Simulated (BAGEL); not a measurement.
**GaH3SeO (SMILES [OH][GaH][SeH]): HF/3-21G (density fitting with qzvpp-jkfit)**

Aim: the vertical ionisation energy of GaH3SeO at HF/3-21G (density fitting with qzvpp-jkfit), from 2 runs. 

Program for the calculation: BAGEL 1.2.2.

6 further runs of the same task are left out: 5 that didn't finish, 1 set aside as unsound or not needed.

### Step 1. The system as given

GaH3SeO: 6 atoms, total charge 0, spin state singlet. SMILES: `[OH][GaH][SeH]`. The shape is that of a PBE0-D4/def2-TZVP optimisation. This is one conformer, not always the lowest.

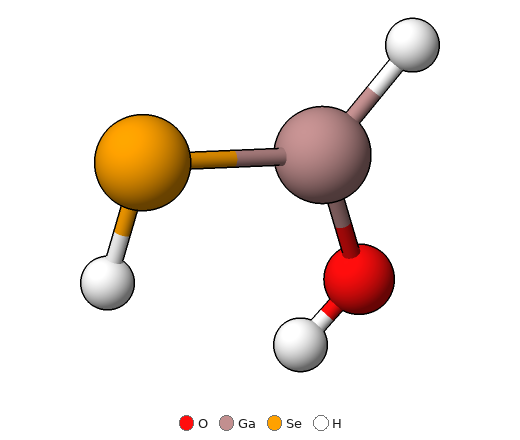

Viewed from a chosen angle; oxygen red, gallium pink, selenium orange, hydrogen white.

### Step 2. A single-point energy at HF/3-21G (density fitting with qzvpp-jkfit)

Input file hf.json:

```json
{ "bagel": [

{
  "title": "molecule",
  "basis": "3-21g",
  "df_basis": "qzvpp-jkfit",
  "angstrom": "true",
  "geometry": [
    { "atom": "O", "xyz": [   -0.993200,   -1.235100,    0.178200 ] },
    { "atom": "Ga", "xyz": [    0.020500,   -0.150500,   -0.807400 ] },
    { "atom": "Se", "xyz": [    1.211500,    1.558000,    0.233400 ] },
    { "atom": "H", "xyz": [   -0.988600,   -1.047100,    1.118600 ] },
    { "atom": "H", "xyz": [    0.072700,   -0.386000,   -2.338400 ] },
    { "atom": "H", "xyz": [    0.719200,    1.196600,    1.569400 ] }
  ]
},
{ "title": "hf" },
{ "title": "print", "file": "orbitals.molden", "orbitals": "true" }

]}
```

Launch:

```bash
$ BAGEL_NUM_THREADS=1 BAGEL hf.json > hf.out
```

Log:

```text
* using 1 threads per process

  ===============================================================
  ===============================================================

  *** Geometry ***

  { "atom" : "O", "xyz" : [     -1.876876,     -2.334001,      0.336749 ] },
  { "atom" : "Ga", "xyz" : [      0.038739,     -0.284404,     -1.525765 ] },
  { "atom" : "Se", "xyz" : [      2.289403,      2.944193,      0.441062 ] },
  { "atom" : "H", "xyz" : [     -1.868183,     -1.978732,      2.113848 ] },
  { "atom" : "H", "xyz" : [      0.137383,     -0.729434,     -4.418936 ] },
  { "atom" : "H", "xyz" : [      1.359091,      2.261246,      2.965736 ] },

  Number of auxiliary basis functions:      663

  Since a DF basis is specified, we compute 2- and 3-index integrals:
    o Being stored without compression. Storage requirement is 0.018 GB

  Number of basis functions:       59
  Number of electrons      :       76

    * METHOD: MOLECULE                             0.34

  *** RHF ***

  === Nuclear Repulsion ===
   407.2820192516

      * DIIS with orbital gradients will be used.

  === RHF iteration (3-21g) ===
      0      -4378.40669271          0.02324882           0.11
      1      -4378.49748927          0.01628903           0.11
      2      -4378.55795206          0.00110768           0.12
      3      -4378.55883418          0.00021503           0.12
      4      -4378.55888323          0.00006842           0.11
      5      -4378.55888816          0.00002061           0.11
      6      -4378.55888868          0.00000437           0.11
      7      -4378.55888871          0.00000138           0.11
      8      -4378.55888871          0.00000069           0.11
      9      -4378.55888871          0.00000019           0.11
     10      -4378.55888871          0.00000005           0.11
     11      -4378.55888871          0.00000002           0.11
     12      -4378.55888871          0.00000001           0.12
    * SCF iteration converged.

    * Permanent dipole moment:
           (    0.065131,     0.007609,    -0.398180) a.u.

    * METHOD: HF                                   1.74

    * METHOD: PRINT                                0.01

  ===============================================================
```

It took 2.2 s on 1 thread of Arm Neoverse V2, shared host; peak memory 0.13 GiB.

### Step 3. The doublet cation at the same level

Input file input.json:

```json
{ "bagel": [

{
  "title": "molecule",
  "basis": "3-21g",
  "df_basis": "qzvpp-jkfit",
  "angstrom": true,
  "geometry": [
    { "atom": "O", "xyz": [      -0.993200,      -1.235100,       0.178200 ] },
    { "atom": "Ga", "xyz": [       0.020500,      -0.150500,      -0.807400 ] },
    { "atom": "Se", "xyz": [       1.211500,       1.558000,       0.233400 ] },
    { "atom": "H", "xyz": [      -0.988600,      -1.047100,       1.118600 ] },
    { "atom": "H", "xyz": [       0.072700,      -0.386000,      -2.338400 ] },
    { "atom": "H", "xyz": [       0.719200,       1.196600,       1.569400 ] }
  ]
},

{
  "title": "uhf",
  "charge": 1,
  "nopen": 1
},

{
  "title": "print",
  "file": "orbitals.molden",
  "orbitals": true
}

]}
```

Launch:

```bash
$ BAGEL_NUM_THREADS=1 BAGEL input.json > input.out
```

Log:

```text
* using 1 threads per process

  ===============================================================
  ===============================================================

  *** Geometry ***

  { "atom" : "O", "xyz" : [     -1.876876,     -2.334001,      0.336749 ] },
  { "atom" : "Ga", "xyz" : [      0.038739,     -0.284404,     -1.525765 ] },
  { "atom" : "Se", "xyz" : [      2.289403,      2.944193,      0.441062 ] },
  { "atom" : "H", "xyz" : [     -1.868183,     -1.978732,      2.113848 ] },
  { "atom" : "H", "xyz" : [      0.137383,     -0.729434,     -4.418936 ] },
  { "atom" : "H", "xyz" : [      1.359091,      2.261246,      2.965736 ] },

  Number of auxiliary basis functions:      663

  Since a DF basis is specified, we compute 2- and 3-index integrals:
    o Being stored without compression. Storage requirement is 0.018 GB

  Number of basis functions:       59
  Number of electrons      :       76

    * METHOD: MOLECULE                             0.32

  *** Open-shell HF ***

  === Nuclear Repulsion ===
   407.2820192516

      * DIIS with orbital gradients will be used.

  === UHF iteration (3-21g) ===
      0      -4378.03712814          0.04872171           0.19
      1      -4378.12266013          0.04251625           0.18
      2      -4378.17347878          0.03269554           0.18
      3      -4378.23230282          0.00177440           0.18
      4      -4378.23305318          0.00050822           0.18
      5      -4378.23319845          0.00018955           0.18
      6      -4378.23323380          0.00005476           0.18
      7      -4378.23324229          0.00001202           0.18
      8      -4378.23324423          0.00000481           0.18
      9      -4378.23324522          0.00000182           0.18
     10      -4378.23324551          0.00000094           0.18
     11      -4378.23324562          0.00000047           0.18
     12      -4378.23324566          0.00000017           0.18
     13      -4378.23324566          0.00000008           0.18
     14      -4378.23324567          0.00000005           0.18
     15      -4378.23324567          0.00000004           0.19
     16      -4378.23324567          0.00000002           0.19
     17      -4378.23324567          0.00000001           0.18
     18      -4378.23324567          0.00000001           0.18
    * SCF iteration converged.

    * S^2 (UHF) is 0.7558

    * Permanent dipole moment:
           (   -0.680732,    -1.044574,    -0.963741) a.u.

    * METHOD: UHF                                  3.70

    * METHOD: PRINT                                0.01

  ===============================================================
```

It took 4.2 s on 1 thread of Arm Neoverse V2, shared host; peak memory 0.13 GiB.

### Step 4. Outcome

Level: HF/3-21G (density fitting with qzvpp-jkfit).

| quantity | value |
| --- | --- |
| singlet GaH3SeO: total energy | -4378.55889 Eh |
| singlet GaH3SeO: dipole moment | 1.03 D |
| singlet GaH3SeO: HOMO energy | -9.89 eV |
| singlet GaH3SeO: LUMO energy | 1.87 eV |
| singlet GaH3SeO: HOMO–LUMO gap | 11.76 eV |
| doublet cation: total energy | -4378.23325 Eh |
| doublet cation: ⟨S²⟩ | 0.756 |
| vertical ionisation energy (to the doublet cation) | 8.861 eV |

In words: Removing an electron at fixed nuclei costs 8.86 eV (855 kJ/mol). The negative HOMO energy of the first species, 9.89 eV, lies 1.03 eV above that difference.
